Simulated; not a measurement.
**Molecular dynamics of CH₆BFSSi (part 1 of 3)**

CH₆BFSSi, computed with RKS r2SCANh-D4/def2-SVP.

It belongs to a series of runs on one base structure; here: dynamics from the highest image of the converged band.

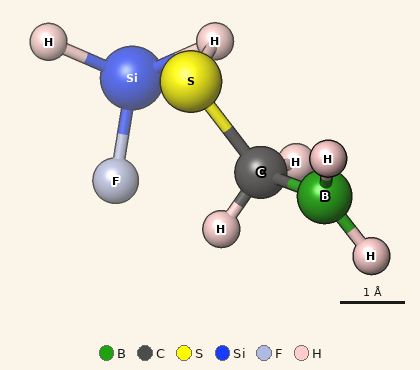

*The starting structure (ball-and-stick view, seen at a tilt).*

The input:
```yaml
crystal:
  periodic: [false, false, false]
  atoms:
    - { symbol: B, position_ang: [-0.732862, 1.593914, 1.37065] }
    - { symbol: C, position_ang: [-0.349761, 0.584159, 0.249171] }
    - { symbol: S, position_ang: [0.88988, -0.683465, 0.698984] }
    - { symbol: Si, position_ang: [0.64217, -1.926358, -1.407464] }
    - { symbol: F, position_ang: [0.651221, -0.648029, -2.433946] }
    - { symbol: H, position_ang: [-0.245087, 1.568205, 2.471165] }
    - { symbol: H, position_ang: [-1.549676, 2.438945, 1.096102] }
    - { symbol: H, position_ang: [0.021035, 1.160089, -0.618439] }
    - { symbol: H, position_ang: [-1.268012, 0.099284, -0.137659] }
    - { symbol: H, position_ang: [-0.057043, -1.82688, 0.093389] }
    - { symbol: H, position_ang: [2.063335, -2.416965, -1.361352] }
basis:
  gaussian: { orbitals: def2-SVP }
hamiltonian:
  xc: r2scanh
  dispersion: d4
md:
  timestep: 0.5
  n_steps: 200
  ensemble: nve
  temperature: 300.0
  initial_velocities: maxwell_boltzmann
  seed: 11072
```

Run on 2 threads of Intel Xeon (Sapphire Rapids), 16 GiB of memory available, shared host.

Run as:
```bash
dft run input.yaml --threads 2 --pin off --max-ram 3072MiB --backend cpu --events-out ev --progress --plain --runs-dir out
```

What the program printed:
```
Engine: dft, x86_64-unknown-linux-gnu
Functional definition: r2SCANh
  parameter a = 0.1
  parameter k0 = 0.174
  parameter k1 = 0.065
  parameter a1 = 4.9479
  exchange = (1 - a)*r2scan_x(k0 = k0, k1 = k1, a1 = a1) + a*exact_x
  correlation = r2scan_c
1144 factors; integrals over basis functions are off by at most 3.8e-4 eV
mean field evaluation 1: about -23221.7911 eV, gradient 4.5e1 eV
mean field evaluation 2: about -23216.4767 eV, gradient 6.8e1 eV
mean field evaluation 4: about -23226.1761 eV, gradient 3.7e0 eV
mean field evaluation 8: about -23226.2185 eV, gradient 1.1e-1 eV
mean field evaluation 16: about -23226.2185 eV, gradient 1.3e-5 eV
mean field -23226.21852238 eV, -853.5477874012 hartree, gradient 1.3e-5 eV, S^2 0.000000; 0 other end points of the search recorded, 0 dependent functions left out
the calculation of the forces begins
reference -23226.21853248 eV, -853.5477877722 hartree; 28, 28 occupied and 80, 80 virtual orbitals, 1144 factors
md step     0: t =     0.00 fs  T =   300.0 K  F+E_penalty+E_count = -23226.28598320 eV  E_kin = 0.349002 eV  conserved = -23225.93698120 eV  (27 SCF iters)
these checks for a lower state are left out or cut short: starts, cluster_reference, orbital_swaps, neighbouring_geometries, increment
1144 factors; integrals over basis functions are off by at most 3.8e-4 eV
mean field -23226.20727053 eV, -853.5473739034 hartree, gradient 7.0e-5 eV, S^2 0.000000; 0 other end points of the search recorded, 0 dependent functions left out
the calculation of the forces begins
reference -23226.20728062 eV, -853.5473742741 hartree; 28, 28 occupied and 80, 80 virtual orbitals, 1144 factors
md step     1: t =     0.50 fs  T =   290.4 K  F+E_penalty+E_count = -23226.27476236 eV  E_kin = 0.337817 eV  conserved = -23225.93694497 eV  (28 SCF iters)
[... from here on the SCF iterations and repeated set-up lines of each step are left out, up to the last step ...]
md step     2: t =     1.00 fs  T =   263.9 K  F+E_penalty+E_count = -23226.24345397 eV  E_kin = 0.307059 eV  conserved = -23225.93639463 eV  (28 SCF iters)
md step     3: t =     1.50 fs  T =   228.5 K  F+E_penalty+E_count = -23226.20131284 eV  E_kin = 0.265864 eV  conserved = -23225.93544902 eV  (28 SCF iters)
md step     4: t =     2.00 fs  T =   196.6 K  F+E_penalty+E_count = -23226.16324073 eV  E_kin = 0.228697 eV  conserved = -23225.93454325 eV  (28 SCF iters)
md step     5: t =     2.50 fs  T =   179.6 K  F+E_penalty+E_count = -23226.14315016 eV  E_kin = 0.208951 eV  conserved = -23225.93419886 eV  (28 SCF iters)
md step     6: t =     3.00 fs  T =   182.0 K  F+E_penalty+E_count = -23226.14630981 eV  E_kin = 0.211699 eV  conserved = -23225.93461035 eV  (28 SCF iters)
md step     7: t =     3.50 fs  T =   198.6 K  F+E_penalty+E_count = -23226.16651050 eV  E_kin = 0.231034 eV  conserved = -23225.93547610 eV  (28 SCF iters)
md step     8: t =     4.00 fs  T =   218.4 K  F+E_penalty+E_count = -23226.19040482 eV  E_kin = 0.254129 eV  conserved = -23225.93627540 eV  (28 SCF iters)
md step     9: t =     4.50 fs  T =   230.8 K  F+E_penalty+E_count = -23226.20519730 eV  E_kin = 0.268536 eV  conserved = -23225.93666118 eV  (28 SCF iters)
md step    10: t =     5.00 fs  T =   229.9 K  F+E_penalty+E_count = -23226.20406831 eV  E_kin = 0.267474 eV  conserved = -23225.93659448 eV  (28 SCF iters)
md step    11: t =     5.50 fs  T =   215.7 K  F+E_penalty+E_count = -23226.18713429 eV  E_kin = 0.250906 eV  conserved = -23225.93622872 eV  (28 SCF iters)
md step    12: t =     6.00 fs  T =   192.2 K  F+E_penalty+E_count = -23226.15938536 eV  E_kin = 0.223635 eV  conserved = -23225.93575006 eV  (28 SCF iters)
md step    13: t =     6.50 fs  T =   165.6 K  F+E_penalty+E_count = -23226.12790073 eV  E_kin = 0.192607 eV  conserved = -23225.93529381 eV  (28 SCF iters)
md step    14: t =     7.00 fs  T =   141.6 K  F+E_penalty+E_count = -23226.09968392 eV  E_kin = 0.164750 eV  conserved = -23225.93493365 eV  (28 SCF iters)
md step    15: t =     7.50 fs  T =   125.2 K  F+E_penalty+E_count = -23226.08039022 eV  E_kin = 0.145687 eV  conserved = -23225.93470289 eV  (25 SCF iters)
md step    16: t =     8.00 fs  T =   119.6 K  F+E_penalty+E_count = -23226.07369453 eV  E_kin = 0.139079 eV  conserved = -23225.93461590 eV  (25 SCF iters)
md step    17: t =     8.50 fs  T =   125.8 K  F+E_penalty+E_count = -23226.08098460 eV  E_kin = 0.146301 eV  conserved = -23225.93468334 eV  (25 SCF iters)
md step    18: t =     9.00 fs  T =   142.9 K  F+E_penalty+E_count = -23226.10117335 eV  E_kin = 0.166259 eV  conserved = -23225.93491440 eV  (26 SCF iters)
md step    19: t =     9.50 fs  T =   167.9 K  F+E_penalty+E_count = -23226.13059480 eV  E_kin = 0.195286 eV  conserved = -23225.93530842 eV  (27 SCF iters)
md step    20: t =    10.00 fs  T =   195.4 K  F+E_penalty+E_count = -23226.16311501 eV  E_kin = 0.227281 eV  conserved = -23225.93583354 eV  (28 SCF iters)
md step    21: t =    10.50 fs  T =   218.7 K  F+E_penalty+E_count = -23226.19076788 eV  E_kin = 0.254370 eV  conserved = -23225.93639779 eV  (28 SCF iters)
md step    22: t =    11.00 fs  T =   230.8 K  F+E_penalty+E_count = -23226.20533256 eV  E_kin = 0.268508 eV  conserved = -23225.93682484 eV  (28 SCF iters)
md step    23: t =    11.50 fs  T =   227.1 K  F+E_penalty+E_count = -23226.20111913 eV  E_kin = 0.264240 eV  conserved = -23225.93687947 eV  (28 SCF iters)
md step    24: t =    12.00 fs  T =   208.1 K  F+E_penalty+E_count = -23226.17845229 eV  E_kin = 0.242063 eV  conserved = -23225.93638943 eV  (28 SCF iters)
md step    25: t =    12.50 fs  T =   180.9 K  F+E_penalty+E_count = -23226.14593730 eV  E_kin = 0.210490 eV  conserved = -23225.93544753 eV  (28 SCF iters)
md step    26: t =    13.00 fs  T =   158.2 K  F+E_penalty+E_count = -23226.11861435 eV  E_kin = 0.184097 eV  conserved = -23225.93451735 eV  (28 SCF iters)
md step    27: t =    13.50 fs  T =   151.8 K  F+E_penalty+E_count = -23226.11081922 eV  E_kin = 0.176627 eV  conserved = -23225.93419187 eV  (25 SCF iters)
md step    28: t =    14.00 fs  T =   165.7 K  F+E_penalty+E_count = -23226.12749150 eV  E_kin = 0.192792 eV  conserved = -23225.93469930 eV  (24 SCF iters)
md step    29: t =    14.50 fs  T =   193.6 K  F+E_penalty+E_count = -23226.16088428 eV  E_kin = 0.225196 eV  conserved = -23225.93568838 eV  (28 SCF iters)
md step    30: t =    15.00 fs  T =   222.7 K  F+E_penalty+E_count = -23226.19564983 eV  E_kin = 0.259093 eV  conserved = -23225.93655640 eV  (28 SCF iters)
md step    31: t =    15.50 fs  T =   241.4 K  F+E_penalty+E_count = -23226.21776362 eV  E_kin = 0.280845 eV  conserved = -23225.93691889 eV  (28 SCF iters)
md step    32: t =    16.00 fs  T =   244.0 K  F+E_penalty+E_count = -23226.22056527 eV  E_kin = 0.283805 eV  conserved = -23225.93676074 eV  (28 SCF iters)
md step    33: t =    16.50 fs  T =   231.4 K  F+E_penalty+E_count = -23226.20543560 eV  E_kin = 0.269153 eV  conserved = -23225.93628262 eV  (28 SCF iters)
md step    34: t =    17.00 fs  T =   209.2 K  F+E_penalty+E_count = -23226.17903082 eV  E_kin = 0.243321 eV  conserved = -23225.93571009 eV  (28 SCF iters)
md step    35: t =    17.50 fs  T =   184.5 K  F+E_penalty+E_count = -23226.14986972 eV  E_kin = 0.214670 eV  conserved = -23225.93520007 eV  (28 SCF iters)
md step    36: t =    18.00 fs  T =   164.2 K  F+E_penalty+E_count = -23226.12581035 eV  E_kin = 0.190980 eV  conserved = -23225.93483083 eV  (28 SCF iters)
md step    37: t =    18.50 fs  T =   153.0 K  F+E_penalty+E_count = -23226.11266970 eV  E_kin = 0.178038 eV  conserved = -23225.93463127 eV  (28 SCF iters)
md step    38: t =    19.00 fs  T =   153.9 K  F+E_penalty+E_count = -23226.11363643 eV  E_kin = 0.179028 eV  conserved = -23225.93460853 eV  (26 SCF iters)
md step    39: t =    19.50 fs  T =   167.0 K  F+E_penalty+E_count = -23226.12908427 eV  E_kin = 0.194321 eV  conserved = -23225.93476329 eV  (27 SCF iters)
md step    40: t =    20.00 fs  T =   190.4 K  F+E_penalty+E_count = -23226.15655302 eV  E_kin = 0.221461 eV  conserved = -23225.93509183 eV  (28 SCF iters)
md step    41: t =    20.50 fs  T =   219.5 K  F+E_penalty+E_count = -23226.19087045 eV  E_kin = 0.255297 eV  conserved = -23225.93557303 eV  (28 SCF iters)
md step    42: t =    21.00 fs  T =   248.0 K  F+E_penalty+E_count = -23226.22460631 eV  E_kin = 0.288464 eV  conserved = -23225.93614273 eV  (27 SCF iters)
md step    43: t =    21.50 fs  T =   268.7 K  F+E_penalty+E_count = -23226.24923137 eV  E_kin = 0.312568 eV  conserved = -23225.93666334 eV  (28 SCF iters)
md step    44: t =    22.00 fs  T =   275.5 K  F+E_penalty+E_count = -23226.25738377 eV  E_kin = 0.320469 eV  conserved = -23225.93691513 eV  (27 SCF iters)
md step    45: t =    22.50 fs  T =   266.1 K  F+E_penalty+E_count = -23226.24621657 eV  E_kin = 0.309542 eV  conserved = -23225.93667459 eV  (27 SCF iters)
md step    46: t =    23.00 fs  T =   244.7 K  F+E_penalty+E_count = -23226.22057377 eV  E_kin = 0.284686 eV  conserved = -23225.93588799 eV  (27 SCF iters)
md step    47: t =    23.50 fs  T =   222.2 K  F+E_penalty+E_count = -23226.19335463 eV  E_kin = 0.258492 eV  conserved = -23225.93486247 eV  (26 SCF iters)
md step    48: t =    24.00 fs  T =   211.8 K  F+E_penalty+E_count = -23226.18055257 eV  E_kin = 0.246353 eV  conserved = -23225.93419978 eV  (27 SCF iters)
md step    49: t =    24.50 fs  T =   221.7 K  F+E_penalty+E_count = -23226.19228473 eV  E_kin = 0.257927 eV  conserved = -23225.93435753 eV  (27 SCF iters)
md step    50: t =    25.00 fs  T =   250.1 K  F+E_penalty+E_count = -23226.22615876 eV  E_kin = 0.290930 eV  conserved = -23225.93522838 eV  (26 SCF iters)
md step    51: t =    25.50 fs  T =   285.9 K  F+E_penalty+E_count = -23226.26881663 eV  E_kin = 0.332575 eV  conserved = -23225.93624114 eV  (27 SCF iters)
md step    52: t =    26.00 fs  T =   315.8 K  F+E_penalty+E_count = -23226.30427826 eV  E_kin = 0.367423 eV  conserved = -23225.93685503 eV  (26 SCF iters)
md step    53: t =    26.50 fs  T =   331.2 K  F+E_penalty+E_count = -23226.32213998 eV  E_kin = 0.385245 eV  conserved = -23225.93689448 eV  (26 SCF iters)
md step    54: t =    27.00 fs  T =   330.2 K  F+E_penalty+E_count = -23226.32064677 eV  E_kin = 0.384148 eV  conserved = -23225.93649836 eV  (26 SCF iters)
md step    55: t =    27.50 fs  T =   317.3 K  F+E_penalty+E_count = -23226.30498305 eV  E_kin = 0.369071 eV  conserved = -23225.93591217 eV  (26 SCF iters)
md step    56: t =    28.00 fs  T =   299.4 K  F+E_penalty+E_count = -23226.28368689 eV  E_kin = 0.348348 eV  conserved = -23225.93533873 eV  (26 SCF iters)
md step    57: t =    28.50 fs  T =   284.2 K  F+E_penalty+E_count = -23226.26547866 eV  E_kin = 0.330584 eV  conserved = -23225.93489420 eV  (27 SCF iters)
md step    58: t =    29.00 fs  T =   277.4 K  F+E_penalty+E_count = -23226.25730834 eV  E_kin = 0.322683 eV  conserved = -23225.93462581 eV  (27 SCF iters)
md step    59: t =    29.50 fs  T =   282.7 K  F+E_penalty+E_count = -23226.26346807 eV  E_kin = 0.328926 eV  conserved = -23225.93454205 eV  (27 SCF iters)
md step    60: t =    30.00 fs  T =   301.5 K  F+E_penalty+E_count = -23226.28535194 eV  E_kin = 0.350715 eV  conserved = -23225.93463656 eV  (28 SCF iters)
md step    61: t =    30.50 fs  T =   332.3 K  F+E_penalty+E_count = -23226.32151352 eV  E_kin = 0.386615 eV  conserved = -23225.93489876 eV  (26 SCF iters)
md step    62: t =    31.00 fs  T =   371.8 K  F+E_penalty+E_count = -23226.36785184 eV  E_kin = 0.432540 eV  conserved = -23225.93531220 eV  (27 SCF iters)
md step    63: t =    31.50 fs  T =   414.4 K  F+E_penalty+E_count = -23226.41795839 eV  E_kin = 0.482121 eV  conserved = -23225.93583755 eV  (27 SCF iters)
md step    64: t =    32.00 fs  T =   453.4 K  F+E_penalty+E_count = -23226.46387218 eV  E_kin = 0.527489 eV  conserved = -23225.93638343 eV  (27 SCF iters)
md step    65: t =    32.50 fs  T =   482.1 K  F+E_penalty+E_count = -23226.49764243 eV  E_kin = 0.560860 eV  conserved = -23225.93678285 eV  (26 SCF iters, 3 dispersion substeps)
md step    66: t =    33.00 fs  T =   496.1 K  F+E_penalty+E_count = -23226.51397549 eV  E_kin = 0.577162 eV  conserved = -23225.93681396 eV  (27 SCF iters, 3 dispersion substeps)
md step    67: t =    33.50 fs  T =   496.2 K  F+E_penalty+E_count = -23226.51351477 eV  E_kin = 0.577198 eV  conserved = -23225.93631676 eV  (26 SCF iters, 3 dispersion substeps)
md step    68: t =    34.00 fs  T =   489.6 K  F+E_penalty+E_count = -23226.50491997 eV  E_kin = 0.569530 eV  conserved = -23225.93539039 eV  (26 SCF iters, 3 dispersion substeps)
md step    69: t =    34.50 fs  T =   488.6 K  F+E_penalty+E_count = -23226.50292976 eV  E_kin = 0.568430 eV  conserved = -23225.93449980 eV  (26 SCF iters, 3 dispersion substeps)
md step    70: t =    35.00 fs  T =   504.6 K  F+E_penalty+E_count = -23226.52123308 eV  E_kin = 0.586999 eV  conserved = -23225.93423414 eV  (26 SCF iters, 3 dispersion substeps)
md step    71: t =    35.50 fs  T =   540.7 K  F+E_penalty+E_count = -23226.56385276 eV  E_kin = 0.629034 eV  conserved = -23225.93481832 eV  (26 SCF iters, 3 dispersion substeps)
md step    72: t =    36.00 fs  T =   589.7 K  F+E_penalty+E_count = -23226.62194279 eV  E_kin = 0.686051 eV  conserved = -23225.93589187 eV  (26 SCF iters, 3 dispersion substeps)
md step    73: t =    36.50 fs  T =   638.0 K  F+E_penalty+E_count = -23226.67901061 eV  E_kin = 0.742172 eV  conserved = -23225.93683837 eV  (26 SCF iters, 3 dispersion substeps)
md step    74: t =    37.00 fs  T =   672.8 K  F+E_penalty+E_count = -23226.72001348 eV  E_kin = 0.782752 eV  conserved = -23225.93726167 eV  (27 SCF iters, 3 dispersion substeps)
md step    75: t =    37.50 fs  T =   688.0 K  F+E_penalty+E_count = -23226.73754926 eV  E_kin = 0.800410 eV  conserved = -23225.93713918 eV  (27 SCF iters, 3 dispersion substeps)
md step    76: t =    38.00 fs  T =   684.2 K  F+E_penalty+E_count = -23226.73261299 eV  E_kin = 0.795938 eV  conserved = -23225.93667470 eV  (26 SCF iters, 3 dispersion substeps)
md step    77: t =    38.50 fs  T =   666.8 K  F+E_penalty+E_count = -23226.71179915 eV  E_kin = 0.775701 eV  conserved = -23225.93609821 eV  (27 SCF iters, 3 dispersion substeps)
md step    78: t =    39.00 fs  T =   643.2 K  F+E_penalty+E_count = -23226.68381687 eV  E_kin = 0.748244 eV  conserved = -23225.93557288 eV  (27 SCF iters, 3 dispersion substeps)
md step    79: t =    39.50 fs  T =   620.4 K  F+E_penalty+E_count = -23226.65686854 eV  E_kin = 0.721685 eV  conserved = -23225.93518348 eV  (27 SCF iters, 3 dispersion substeps)
md step    80: t =    40.00 fs  T =   603.6 K  F+E_penalty+E_count = -23226.63717256 eV  E_kin = 0.702209 eV  conserved = -23225.93496339 eV  (26 SCF iters, 3 dispersion substeps)
md step    81: t =    40.50 fs  T =   596.0 K  F+E_penalty+E_count = -23226.62830513 eV  E_kin = 0.693382 eV  conserved = -23225.93492283 eV  (27 SCF iters, 3 dispersion substeps)
md step    82: t =    41.00 fs  T =   598.2 K  F+E_penalty+E_count = -23226.63096982 eV  E_kin = 0.695906 eV  conserved = -23225.93506338 eV  (27 SCF iters, 3 dispersion substeps)
md step    83: t =    41.50 fs  T =   608.2 K  F+E_penalty+E_count = -23226.64296216 eV  E_kin = 0.707581 eV  conserved = -23225.93538092 eV  (27 SCF iters, 3 dispersion substeps)
md step    84: t =    42.00 fs  T =   621.9 K  F+E_penalty+E_count = -23226.65929894 eV  E_kin = 0.723447 eV  conserved = -23225.93585168 eV  (27 SCF iters, 3 dispersion substeps)
md step    85: t =    42.50 fs  T =   632.9 K  F+E_penalty+E_count = -23226.67271838 eV  E_kin = 0.736313 eV  conserved = -23225.93640518 eV  (27 SCF iters, 3 dispersion substeps)
md step    86: t =    43.00 fs  T =   634.4 K  F+E_penalty+E_count = -23226.67494604 eV  E_kin = 0.738054 eV  conserved = -23225.93689190 eV  (27 SCF iters, 3 dispersion substeps)
md step    87: t =    43.50 fs  T =   620.7 K  F+E_penalty+E_count = -23226.65913441 eV  E_kin = 0.722051 eV  conserved = -23225.93708329 eV  (27 SCF iters, 3 dispersion substeps)
md step    88: t =    44.00 fs  T =   590.2 K  F+E_penalty+E_count = -23226.62335332 eV  E_kin = 0.686598 eV  conserved = -23225.93675511 eV  (26 SCF iters, 3 dispersion substeps)
md step    89: t =    44.50 fs  T =   548.3 K  F+E_penalty+E_count = -23226.57373531 eV  E_kin = 0.637856 eV  conserved = -23225.93587953 eV  (27 SCF iters, 3 dispersion substeps)
md step    90: t =    45.00 fs  T =   506.8 K  F+E_penalty+E_count = -23226.52442215 eV  E_kin = 0.589609 eV  conserved = -23225.93481266 eV  (26 SCF iters, 3 dispersion substeps)
md step    91: t =    45.50 fs  T =   479.4 K  F+E_penalty+E_count = -23226.49188997 eV  E_kin = 0.557703 eV  conserved = -23225.93418703 eV  (27 SCF iters, 3 dispersion substeps)
md step    92: t =    46.00 fs  T =   473.7 K  F+E_penalty+E_count = -23226.48555147 eV  E_kin = 0.551119 eV  conserved = -23225.93443289 eV  (27 SCF iters, 3 dispersion substeps)
```

Cost: the r2SCANh-D4/def2-SVP dynamics run behind this (11 atoms in its input) took 8.5 min on 2 threads of Intel Xeon Platinum 8488C (Sapphire Rapids). The machine was shared, and the program was a development build.
